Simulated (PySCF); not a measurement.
## Geometry relaxation of CH9PSi2

- system: CH9PSi2
- method: PBE0-D3(BJ)/def2-SVP geometry optimisation, gas phase (PySCF 2.14.0)

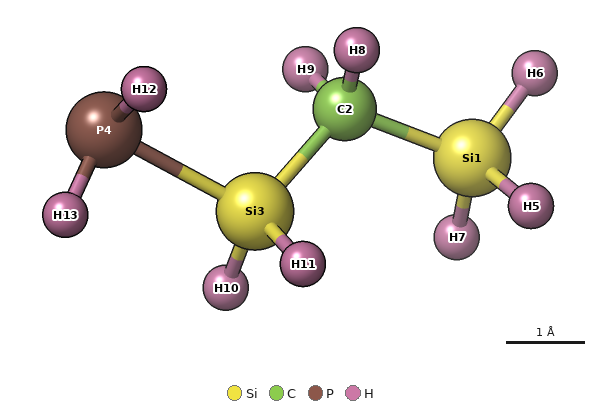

The structure as given in the input (ball-and-stick view, seen at a tilt; atoms are numbered from 1 in the order of the input). Bond lengths as drawn: C–H 1.08 to 1.09 Å, C–Si 1.87 to 1.89 Å, H–P 1.36 to 1.39 Å, H–Si 1.45 to 1.48 Å and P–Si 2.29 Å.

## Results in brief

```json
{"quantity": "outcome", "value": "converged"}
{"quantity": "total energy", "value": "−963.122347 hartree"}
{"quantity": "dipole moment", "value": "0.68 D"}
{"quantity": "point group", "value": "C1"}
{"quantity": "hardware", "value": "1 CPU thread, shared host"}
{"quantity": "wall time", "value": "25 s"}
{"quantity": "peak memory", "value": "0.46 GiB"}
```

## The input
```
{"job": {"xc": "PBE0", "basis": "def2-SVP", "d3": "d3bj", "grid": 1, "shake": 0.01, "kind": "geom"}, "charge": 0, "multiplicity": 1}
Si    -2.237020    -0.199250    -0.480510
C     -0.521660    -0.585790     0.149970
Si     0.876040     0.399370    -0.660140
P      2.845560    -0.342290     0.248450
H     -2.565850     1.223080    -0.215970
H     -3.235570    -1.023810     0.196740
H     -2.310600    -0.416330    -1.925840
H     -0.473680    -0.420950     1.226860
H     -0.324510    -1.638840     0.019420
H      0.978940     0.134570    -2.082140
H      0.694550     1.842190    -0.444400
H      2.699060     0.376430     1.433070
H      3.580560     0.634730    -0.337090
```

The first line tells a small driver script what to run in PySCF; the rest is the geometry in Å.

Launch command:
```bash
OMP_NUM_THREADS=1 python <driver script> task.json out
```

## What the program printed
```
step   0  E = -963.11653375  max force = 0.030507
step   1  E = -963.12192709  max force = 0.008139
step   2  E = -963.12230355  max force = 0.001673
step   3  E = -963.12233783  max force = 0.000707
step   4  E = -963.12234657  max force = 0.000444
optimisation converged
```

## Trajectory as extended XYZ (Å, eV, eV/Å), 5 frames, from step=0 to step=4
```
13
Properties=species:S:1:pos:R:3:forces:R:3 step=0 energy=-26207.73578
Si   -2.2370   -0.1993   -0.4805    0.2761   0.3803   0.2755
C    -0.5217   -0.5858    0.1500    0.1966   0.7109  -0.3209
Si    0.8760    0.3994   -0.6601    0.2765  -0.5810   1.1165
P     2.8456   -0.3423    0.2485   -1.0670  -1.5688  -0.0163
H    -2.5659    1.2231   -0.2160   -0.0469   0.2382   0.0330
H    -3.2356   -1.0238    0.1967   -0.4716  -0.4039   0.2558
H    -2.3106   -0.4163   -1.9258   -0.0450  -0.1373  -0.6017
H    -0.4737   -0.4209    1.2269   -0.0499   0.2096   0.4423
H    -0.3245   -1.6388    0.0194    0.1934  -0.8393  -0.2419
H     0.9789    0.1346   -2.0821   -0.0447  -0.1499  -0.8724
H     0.6946    1.8422   -0.4444   -0.1258   0.4708   0.0389
H     2.6991    0.3764    1.4331   -0.1415   0.3870   0.7193
H     3.5806    0.6347   -0.3371    1.0497   1.2835  -0.8282
13
Properties=species:S:1:pos:R:3:forces:R:3 step=1 energy=-26207.88254
Si   -2.2143   -0.4083   -0.2818   -0.0628  -0.0171  -0.0540
C    -0.4983   -0.8264    0.3646    0.1707  -0.1836   0.1345
Si    0.9363    0.1231   -0.3994   -0.1075   0.0829  -0.1818
P     2.9186   -0.5757    0.4674    0.1313   0.4185  -0.0263
H    -2.5311    1.0298   -0.0244    0.0104   0.0076   0.0036
H    -3.2614   -1.2483    0.3852    0.0596   0.0270  -0.0010
H    -2.2935   -0.6532   -1.7557    0.0155   0.0096   0.0137
H    -0.4837   -0.6509    1.4553   -0.0331   0.0051  -0.0058
H    -0.3108   -1.9083    0.2231   -0.0464   0.0935  -0.0095
H     0.9831   -0.1442   -1.8764    0.0289   0.0104   0.0916
H     0.7057    1.5923   -0.2105    0.0519  -0.0262   0.0087
H     2.7433    0.1580    1.6942    0.0332  -0.1033  -0.1743
H     3.6739    0.4906   -0.1669   -0.2517  -0.3244   0.2006
13
Properties=species:S:1:pos:R:3:forces:R:3 step=2 energy=-26207.89279
Si   -2.2065   -0.4090   -0.2796   -0.0331   0.0018  -0.0230
C    -0.4917   -0.8271    0.3700    0.0737  -0.0587   0.0839
Si    0.9286    0.1307   -0.4070   -0.0432   0.0282  -0.0542
P     2.9014   -0.5769    0.4612    0.0334   0.0860  -0.0266
H    -2.5207    1.0301   -0.0230    0.0037   0.0026  -0.0022
H    -3.2469   -1.2481    0.3918    0.0010   0.0035   0.0059
H    -2.2817   -0.6552   -1.7527    0.0070   0.0056   0.0009
H    -0.4789   -0.6503    1.4604   -0.0144   0.0111  -0.0134
H    -0.3064   -1.9062    0.2264   -0.0081   0.0162  -0.0197
H     0.9818   -0.1367   -1.8787    0.0006  -0.0019   0.0110
H     0.7123    1.5997   -0.2141    0.0109  -0.0049   0.0067
H     2.7301    0.1498    1.6819    0.0011  -0.0165  -0.0115
H     3.6464    0.4780   -0.1619   -0.0327  -0.0729   0.0421
13
Properties=species:S:1:pos:R:3:forces:R:3 step=3 energy=-26207.89372
Si   -2.2048   -0.4096   -0.2772   -0.0065   0.0004  -0.0059
C    -0.4888   -0.8275    0.3744    0.0171  -0.0163   0.0363
Si    0.9238    0.1346   -0.4108   -0.0042   0.0117  -0.0132
P     2.8967   -0.5771    0.4545   -0.0114  -0.0131  -0.0047
H    -2.5167    1.0306   -0.0236    0.0012   0.0010  -0.0012
H    -3.2461   -1.2463    0.3954   -0.0027   0.0021   0.0021
H    -2.2763   -0.6565   -1.7502    0.0018   0.0013  -0.0001
H    -0.4763   -0.6490    1.4640   -0.0049   0.0065  -0.0051
H    -0.3034   -1.9056    0.2279    0.0017  -0.0007  -0.0117
H     0.9739   -0.1328   -1.8817   -0.0064  -0.0025  -0.0031
H     0.7112    1.6032   -0.2143   -0.0011   0.0003   0.0028
H     2.7273    0.1436    1.6774   -0.0036  -0.0007   0.0097
H     3.6472    0.4711   -0.1609    0.0189   0.0099  -0.0058
13
Properties=species:S:1:pos:R:3:forces:R:3 step=4 energy=-26207.89396
Si   -2.2035   -0.4097   -0.2749    0.0044  -0.0002   0.0000
C    -0.4871   -0.8274    0.3778   -0.0060  -0.0016   0.0103
Si    0.9208    0.1372   -0.4131    0.0105   0.0053   0.0002
P     2.8945   -0.5786    0.4476   -0.0133  -0.0228  -0.0014
H    -2.5137    1.0316   -0.0244    0.0002   0.0006  -0.0002
H    -3.2465   -1.2437    0.3986   -0.0024   0.0013   0.0008
H    -2.2730   -0.6584   -1.7476   -0.0008  -0.0009   0.0003
H    -0.4740   -0.6474    1.4670   -0.0004   0.0016  -0.0009
H    -0.3011   -1.9050    0.2294    0.0038  -0.0024  -0.0036
H     0.9651   -0.1298   -1.8842   -0.0066  -0.0007  -0.0034
H     0.7089    1.6054   -0.2134   -0.0027   0.0007   0.0003
H     2.7263    0.1365    1.6741   -0.0026   0.0009   0.0062
H     3.6510    0.4679   -0.1624    0.0161   0.0183  -0.0087
```

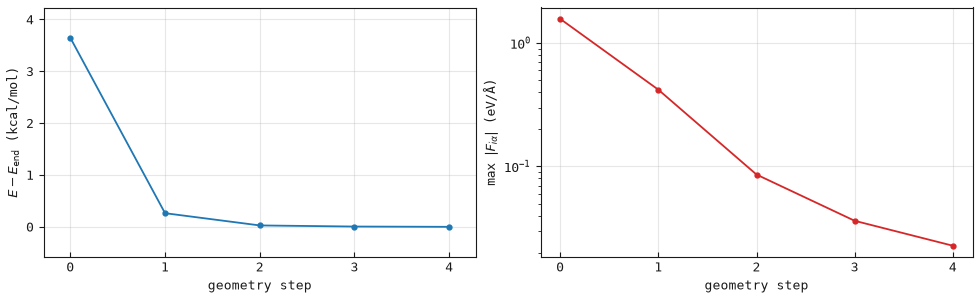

Progress of the relaxation, step by step (steps are counted from 0).

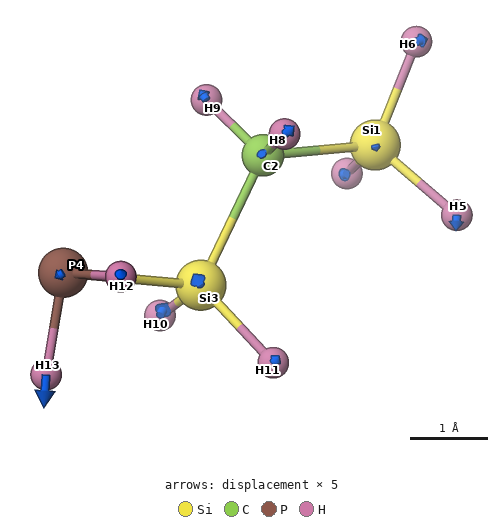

The starting structure with the displacements as blue arrows, magnified 5 times (ball-and-stick view, seen at a tilt). The two geometries are laid on each other by the best rigid fit. Over 4 geometry steps the energy falls by 3.65 kcal/mol. The largest force component goes from 1.6 to 0.023 eV/Å. The largest move after the best rigid fit is that of H13, 0.091 Å. By element the largest moves are H 0.091 Å, Si 0.048 Å, P 0.028 Å, C 0.022 Å. Among the contacts that change: P4–H13 1.356 → 1.428 Å, Si3–H10 1.450 → 1.496 Å, P4–H12 1.393 → 1.430 Å, Si1–H6 1.461 → 1.496 Å. Among the angles that change: C2–Si3–H10 112.2° → 110.1°, C2–Si3–P4 107.2° → 109.3°. (Atoms are counted from 1 in the order of the input.)

Hardware used: one thread of Arm Neoverse V1. The machine was shared with other jobs.
